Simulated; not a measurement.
**Single-point calculation, with input and output: AlGaN2**

- system: AlGaN2 (P4/mmm, 4 atoms in the cell)
- method: DFT, PBE, plane waves, PAW, no spin polarisation

The structure was built on a prototype by a generator; it need not be a known phase. The geometry comes from this level: r2SCAN. It belongs to a series of runs on one base structure; here: scf.n_extra_bands = 0. Figures and captions count atoms from 1; the log counts them from 0 in places.

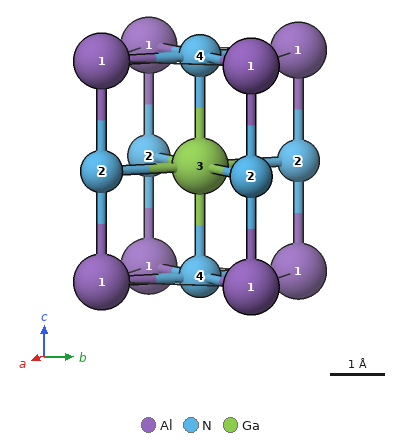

*The input geometry (ball-and-stick view of the cell of the calculation, seen slightly off an axis; atoms are numbered from 1 in the order of the input).*

Near neighbours in the crystal (not all of them lie inside the picture): Al has 6 N at 2.07 Å; N has 2 Al at 2.07 Å and 4 Ga at 2.07 Å; Ga has 6 N at 2.07 Å; N has 4 Al at 2.07 Å and 2 Ga at 2.07 Å.

The input
```yaml
crystal:
  lattice:
    - [2.9225650159, 0.0, 0.0]
    - [0.0, 2.9225650159, 0.0]
    - [0.0, 0.0, 4.1372293906]
  atoms:
    - { symbol: Al, position: [0.0, 0.0, 0.0] }
    - { symbol: "N", position: [0.0, 0.0, 0.5] }
    - { symbol: Ga, position: [0.5, 0.5, 0.5] }
    - { symbol: "N", position: [0.5, 0.5, 0.0] }
kpoints:
  mp_grid: { grid: [6, 6, 4] }
hamiltonian:
  xc: pbe
scf:
  occupations: { method: fixed }
  n_extra_bands: 0
output:
  forces: true
  stress: true
  eigenvalues: true
```

Run on 4 threads of Arm Neoverse V1, 24 GiB of memory available, shared host.

Command:
```bash
dft run input.yaml --threads 4 --pin off --max-ram 3686MiB --backend cpu --events-out ev --progress --plain --runs-dir out
```

What the program printed
```
scf.n_extra_bands = 0 over 13 filled bands (N_el = 26.0): the run solves 14 bands
Engine: dft, aarch64-unknown-linux-gnu
Pseudopotentials: kind: paw
Pseudopotential: Al, paw, valence charge 3, recommended cutoff 420 eV (normal), Al.paw
Pseudopotential: N, paw, valence charge 5, recommended cutoff 420 eV (normal), N.paw
Pseudopotential: Ga, paw, valence charge 13, recommended cutoff 420 eV (normal), Ga.paw
Functional definition: PBE
  parameter kappa = 0.804
  parameter beta = 0.06672455060314922
  exchange = pbe_x(kappa = kappa, mu = beta*pi^2/3)
  correlation = pbe_c(beta = beta)
Crystal: 4 atoms, lattice volume = 35.338 Å³
Basis set: ecut = 420 eV, 673 PW (Γ), exchange–correlation on 40×40×60 points (8 copies of the dense FFT grid, shifted against one another)
Bands: 14, of which v1, the nominal top of the filled ones, is band 13 counted from 1 (12 counted from 0)
Symmetry: 16 space group operations
Space group: P4/mmm (ITA 123), of the structure as read, at distance tolerance 3.3e-5 Å
k-points: 30 of 144
Non-local potential: Al, projectors of the file, l = 0: 2, l = 1: 2, l = 2: 1
Non-local potential: N, projectors of the file, l = 0: 2, l = 1: 2, l = 2: 1
Non-local potential: Ga, projectors of the file, l = 0: 2, l = 1: 2, l = 2: 3, l = 3: 1
PAW form: soft (Blöchl's): semilocal exchange-correlation on the pseudo side does not see the compensation charge
PAW one-centre angular grid: Al, 110 points (default); XC on 64 Gauss nodes
PAW one-centre angular grid: N, 110 points (default); XC on 64 Gauss nodes
PAW one-centre angular grid: Ga, 590 points (default); XC on 64 Gauss nodes
Initial density: superposition of atomic densities (neutral atoms: chi_scale 0, normalization atom), corrected by the library's trained network
Initial wavefunctions: pseudopotential atomic-orbital guess
Functional: x = pbe(κ = 0.804, μ = 0.2195149727645171), c = pbe(β = 0.06672455060314922)
SCF iter   1: F=—  HF=-5090.692750 eV  |F-HF|=—  |Δ(HF+E_count)|=         —  Δρ=2.10e-3  dr2=8.72e-4  ethr=1.77e-3  ⟨swp⟩=4.6  Hψ=1901  notcnv=0
preconditioner: auto → none  [insulator: Δε(μ)=1.173 eV  Ē_g=14.533 eV  n_scr=6 (ndim 8)  ℏωp=31.9 eV  f_vac=0.000  ε∞_Penn≈5.8]
SCF iter   2: F=—  HF=-5090.692691 eV  |F-HF|=—  |Δ(HF+E_count)|=   5.85e-5  Δρ=1.29e-3  dr2=2.76e-4  ethr=3.36e-6  ⟨swp⟩=2.0  Hψ=1037  notcnv=0
SCF iter   3: F=—  HF=-5090.692775 eV  |F-HF|=—  |Δ(HF+E_count)|=   8.39e-5  Δρ=6.87e-4  dr2=1.58e-4  ethr=1.06e-6  ⟨swp⟩=2.0  Hψ=821  notcnv=0
SCF iter   4: F=—  HF=-5090.692763 eV  |F-HF|=—  |Δ(HF+E_count)|=   1.18e-5  Δρ=9.83e-5  dr2=2.85e-6  ethr=6.06e-7  ⟨swp⟩=2.1  Hψ=661  notcnv=0
SCF iter   5: F=—  HF=-5090.692936 eV  |F-HF|=—  |Δ(HF+E_count)|=   1.73e-4  Δρ=4.22e-5  dr2=4.35e-7  ethr=1.10e-8  ⟨swp⟩=2.0  Hψ=807  notcnv=0
SCF iter   6: F=-5090.692936 eV  HF=-5090.692936 eV  |F-HF|=1.47e-8  |Δ(HF+E_count)|=   1.11e-7  Δρ=9.33e-6  dr2=2.06e-8  ethr=3.85e-10  ⟨swp⟩=5.4  Hψ=2027  notcnv=0
SCF 1 converged in 6 iterations: F = -5090.692936 eV  dr2 = 2.06e-8
  greatest PAW one-centre occupation: 0.997 electrons in one spin orbital (limit 2), on the Ga atom at site 2 (counted from 0), in its partial waves of l = 2
SCF converged after 6 iterations
Free energy (F): -5090.692936 eV
Harris-Foulkes:  -5090.692936 eV  (|F-HF|=1.47e-8)
Internal energy: -5090.692936 eV  (E = F + TS)
E sigma→0 (E₀):  -5090.692936 eV
Fermi energy:    12.349086 eV
--- Per-component energies (eV) ---
  E_band       = 82.125786
  E_kinetic    = 411.247367
  E_local      = -2174.202839  (includes V_loc(G=0)·N_el)
  E_nonlocal   = 531.773114
  E_hartree    = 1012.216040
  E_xc         = -231.870001
  E_vxc        = -244.205961  (∫ρ·V_xc dr)
  E_paw        = -2718.901909  (= ΣΔE_a)
  E_vpaw       = -466.913737  (= ΣTr[D̂ρ^β])
  E_aug_tail   = 0.000037  (compensation charges beyond the density's cutoff)
  E_ewald      = -1920.954746
  E_smearing   = -0.000000  (= −TS)
  E_closure    = -0.000000  (closes the sum)
  Σ components = -5090.692936   (vs F -5090.692936, Δ=0.00e0)
--- Forces (eV/Å), atoms counted from 1 ---
  atom   1  Al     0.00000000    -0.00000000     0.00000000
  atom   2  N     -0.00000000     0.00000000     0.00000000
  atom   3  Ga     0.00000000     0.00000000     0.00000000
  atom   4  N      0.00000000    -0.00000000     0.00000000
  max |Σ_I F_I| component: 3.72e-29 eV/Å
--- Stress (GPa, compression-positive) ---
        7.373476       0.000000       0.000000
        0.000000       7.373476       0.000000
        0.000000       0.000000       7.216403
  P = ⅓ Tr σ = 7.3211 GPa (73.211 kbar)
--- Band table (eV; the first three rows and the last of 30) ---
  k-point 0: bands = ["-5.1293", "-2.9194", "-1.6551", "-1.3786", "-1.3786", "-1.3644", "0.7782", "5.0544", "9.3912", "9.3912", "12.0584", "12.0584", "12.0643", "14.3833"]
  k-point 1: bands = ["-4.7348", "-2.9963", "-1.6540", "-1.3882", "-1.3882", "-1.3642", "-0.4201", "6.4488", "9.7219", "9.7219", "10.7219", "11.6117", "11.6117", "15.6377"]
  k-point 2: bands = ["-4.0061", "-3.3512", "-1.6529", "-1.3977", "-1.3977", "-1.3959", "-1.3641", "8.3969", "8.8385", "10.4185", "10.4185", "10.8044", "10.8044", "17.8276"]
  k-point 29: bands = ["-3.1860", "-1.5439", "-1.5439", "-1.5327", "-1.2076", "-0.8543", "1.4542", "6.5211", "6.5211", "7.1069", "7.1069", "7.7728", "8.4124", "18.2056"]
```

Results in brief

```csv
quantity,value
outcome,converged
space group (tolerance 0.01 Å),P4/mmm (123)
electrons treated,26
free energy,−5090.6929 eV
Fermi energy,12.349 eV
gap on the k-point mesh,1.18 eV
pressure,7.32 GPa
largest force (length of the vector),under 0.001 eV/Å
peak memory,0.3 GiB
```

Settings chosen away from the usual ones: scf.n_extra_bands = 0. The cell is under a pressure of 7.3 GPa at this level, so it is not at its equilibrium volume.

Timing: the run behind this (4 atoms in its input) needed 0.44 s (wall time) on 4 threads of Arm Neoverse V1. The machine was shared with other jobs. The program was a development build.
